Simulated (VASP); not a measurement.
## F on Cu(100): which site?

Which site of Cu(100) does F prefer, and what does it do to the work function?

Main program and level: VASP 6.6.1; RPBE; plane waves and PAW (Cu), in the first sound run; inputs show where later runs differ.

## (1) The structure

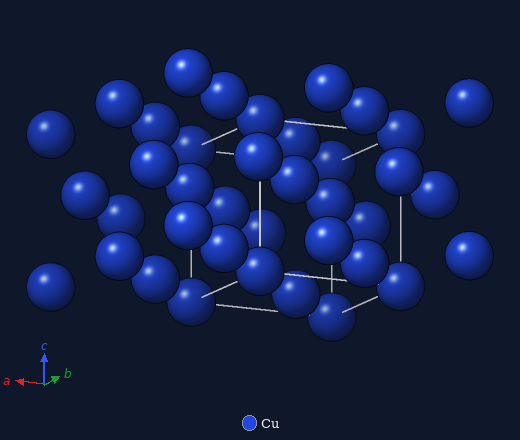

The starting structure, seen from a free direction (copper blue). 2×2×1 cells are drawn. This picture shows the conventional cell, with its axes. Some periodic images of atoms are drawn too.

Structure file:

```xyz
1
Lattice="0.0000 1.8402 1.8402 1.8402 0.0000 1.8402 1.8402 1.8402 0.0000" Properties=species:S:1:pos:R:3 pbc="T T T"
Cu    0.0000    0.0000    0.0000
```

## (2) The bulk reference

The surface energy counts from the bulk crystal, run with the slab's cutoff and functional on a dense mesh.

INCAR

```
SYSTEM = Cu
PREC = Normal
ENCUT = 440
EDIFF = 1E-06
NELM = 120
ISMEAR = 1
SIGMA = 0.15
LREAL = .FALSE.
ALGO = Fast
GGA = RP
NBANDS = 11
LASPH = .TRUE.
LORBIT = 11
LWAVE = .FALSE.
LCHARG = .FALSE.
KPAR = 4
```

POSCAR

```
Cu
1.0
    0.0000000000      1.8401661407      1.8401661407
    1.8401661407      0.0000000000      1.8401661407
    1.8401661407      1.8401661407      0.0000000000
Cu
1
Direct
    0.0000000000      0.0000000000      0.0000000000
```

KPOINTS

```
Automatic mesh
0
Gamma
22 22 22
0 0 0
```

PAW data sets: Cu (PBE family, release 64).

Started as:

```
$ mpirun -np 4 vasp_std
```

What it wrote:

```text
[banner, memory and clock lines left out]
running    4 mpi-ranks, on    1 nodes
 distrk:  each k-point on    1 cores,    4 groups
 distr:  one band on    1 cores,    1 groups

 POSCAR found type information on POSCAR Cu
 POSCAR found :  1 types and       1 ions
|                                                                             |
|               ----> ADVICE to this user running VASP <----                  |
|                                                                             |
|     You enforced a specific xc type in the INCAR file but a different       |
|     [... a line on the potential file left out ...]
|     I HOPE YOU KNOW WHAT YOU ARE DOING!                                     |
|                                                                             |

 LDA part: xc-table for (Slater+PW92), standard interpolation
 POSCAR, INCAR and KPOINTS ok, starting setup
 FFT: planning ... GRIDC
 FFT: planning ... GRID_SOFT
 FFT: planning ... GRID
 WAVECAR not read
 entering main loop
       N       E                     dE             d eps       ncg     rms          rms(c)
DAV:   1     0.387079712534E+02    0.38708E+02   -0.49256E+03  7706   0.144E+03
DAV:   2    -0.310331065422E+01   -0.41811E+02   -0.39003E+02  7372   0.190E+02
DAV:   3    -0.402722380047E+01   -0.92391E+00   -0.92089E+00  8323   0.356E+01
DAV:   4    -0.403323546250E+01   -0.60117E-02   -0.60109E-02  7984   0.250E+00
DAV:   5    -0.403330211032E+01   -0.66648E-04   -0.66647E-04  8236   0.262E-01    0.719E+00
RMM:   6    -0.358771679835E+01    0.44559E+00   -0.35281E+00  8834   0.376E+01    0.433E+00
RMM:   7    -0.326508769049E+01    0.32263E+00   -0.58476E-01  8770   0.152E+01    0.957E-01
RMM:   8    -0.325647791388E+01    0.86098E-02   -0.11756E-02  8871   0.121E+00    0.304E-01
RMM:   9    -0.325503029445E+01    0.14476E-02   -0.36674E-03  9148   0.126E+00    0.187E-02
RMM:  10    -0.325510104619E+01   -0.70752E-04   -0.47271E-04  9170   0.272E-01    0.162E-02
RMM:  11    -0.325510404932E+01   -0.30031E-05   -0.69623E-05  9292   0.151E-01    0.186E-02
RMM:  12    -0.325510530875E+01   -0.12594E-05   -0.26094E-05  9688   0.741E-02    0.499E-03
RMM:  13    -0.325510574400E+01   -0.43525E-06   -0.63510E-06  7273   0.266E-02
   1 F= -.32551057E+01 E0= -.32551529E+01  d E =0.141516E-03
```

Run time: 3.8 s. Hardware: 4 MPI ranks of AMD EPYC 9R45, shared host; peak memory 0.43 GiB.

Lines that name or quote the potential files are left out of all logs, and their timing lines are given in words.

OUTCAR, selected parts (step 2):

```text
ion  position               nearest neighbor table
   1  0.000  0.000  0.000-

  LATTYP: Found a face centered cubic cell.
 ALAT       =     3.6803322814

 Subroutine GETGRP returns: Found 48 space group operations
 (whereof 48 operations were pure point group operations)

The static configuration has the point symmetry O_h .

 Found    328 irreducible k-points:

   k-points           NKPTS =    328   k-points in BZ     NKDIM =    328   number of bands    NBANDS=     11

   dimension x,y,z NGX =    14 NGY =   14 NGZ =   14
   dimension x,y,z NGXF=    28 NGYF=   28 NGZF=   28

   ENCUT  =  440.0 eV  32.34 Ry    5.69 a.u.   4.45  4.45  4.45*2*pi/ulx,y,z

   NELECT =      11.0000    total number of electrons

 k-points in reciprocal lattice and weights: Automatic mesh
   0.00000000  0.00000000  0.00000000       0.000
   0.04545455  0.00000000  0.00000000       0.001
   0.09090909  0.00000000  0.00000000       0.001
   0.13636364  0.00000000  0.00000000       0.001
   0.18181818  0.00000000  0.00000000       0.001
   0.22727273  0.00000000  0.00000000       0.001
   0.27272727  0.00000000  0.00000000       0.001
   0.31818182  0.00000000  0.00000000       0.001
   0.36363636  0.00000000  0.00000000       0.001
[...]
-0.27272727  0.45454545  0.22727273       0.002
  -0.27272727  0.50000000  0.22727273       0.001

 average (electrostatic) potential at core
       1 -64.2452

 E-fermi :   7.0816

 k-point     1 :       0.0000    0.0000    0.0000
  band No.  band energies     occupation
    ...
      2       4.2330      2.00000
      3       4.2330      2.00000
      4       4.2330      2.00000
      5       4.9861      2.00000
      6       4.9861      2.00000
      7      29.1995      0.00000
      8      31.5290      0.00000
      9      31.5291      0.00000
     10      31.5291      0.00000
     11      33.9538      0.00000

 k-point     2 :       0.0455    0.0000    0.0000
  band No.  band energies     occupation
    ...
      2       4.2182      2.00000
      3       4.2462      2.00000
      4       4.2463      2.00000
      5       4.9806      2.00000
      6       4.9806      2.00000
      7      28.7747      0.00000
      8      30.4804      0.00000
      9      31.2717      0.00000
     10      31.2717      0.00000
     11      34.3182      0.00000

 k-point     3 :       0.0909    0.0000    0.0000
  band No.  band energies     occupation
    ...
      2       4.1768      2.00000
      3       4.2827      2.00000
      4       4.2827      2.00000
      5       4.9676      2.00000
      6       4.9676      2.00000
      7      27.0165      0.00000
      8      29.8810      0.00000
      9      30.7506      0.00000
     10      30.7506      0.00000
     11      35.1544      0.00000

  Total       -0.0507489     -0.0507489     -0.0507489     -0.0000000      0.0000000     -0.0000000
  in kB       -6.5243284     -6.5243284     -6.5243284     -0.0000000      0.0000000     -0.0000000
  external PRESSURE =      -6.5243284 kB  Pullay stress =       0.0000000 kB

  energy-cutoff  :      440.00
  volume of cell :       12.46
      direct lattice vectors                 reciprocal lattice vectors
     0.000000000  1.840166141  1.840166141    -0.271714596  0.271714596  0.271714596
     1.840166141  0.000000000  1.840166141     0.271714596 -0.271714596  0.271714596
     1.840166141  1.840166141  0.000000000     0.271714596  0.271714596 -0.271714596

 POSITION                                       TOTAL-FORCE (eV/Angst)
 -----------------------------------------------------------------------------------
      0.00000      0.00000      0.00000         0.000000     -0.000000     -0.000000
 -----------------------------------------------------------------------------------
    total drift:                               -0.000000     -0.000000      0.000000

  FREE ENERGIE OF THE ION-ELECTRON SYSTEM (eV)
  ---------------------------------------------------
  free  energy   TOTEN  =        -3.2551057440 eV

  energy  without entropy=       -3.2552472598  energy(sigma->0) =       -3.25515292

 total charge
# of ion       s       p       d       tot
------------------------------------------
    1        0.426   0.343   9.168   9.938

[... 3 further parts left out ...]
```

This run has no spin polarisation. Its electron count is odd, so without a moment it is a metal by construction. The PAW data sets were made with PBE, which is usual practice but a small mismatch for other functionals.

Numbers from this step:

```yaml
electronic_cycles: 13
electrons: 11
free_energy_toten: -3.255 eV
fermi_energy: 7.082 eV
metallic: yes
```

Energy at zero smearing: -3.25515 eV.

(Continued in part 2 of 6.)

[Lines on the potential files, build, host, timing and source positions are cut from VASP's logs without a mark.]

[Logs are printed without paths, hosts, clocks, repeated set-up lines and the standing remarks that a program may print on its own settings, such as how far it seeks lower states.]

[Hosts, paths, dates, database ids (printed as entryN), source tags and the programs' standing remarks are cut or masked in the printed files.]

[Runs that stopped without an error message from VASP are left out.]

[In band tables of VASP the shares of atoms and orbitals are scaled to a sum of 1 inside the atoms' spheres.]
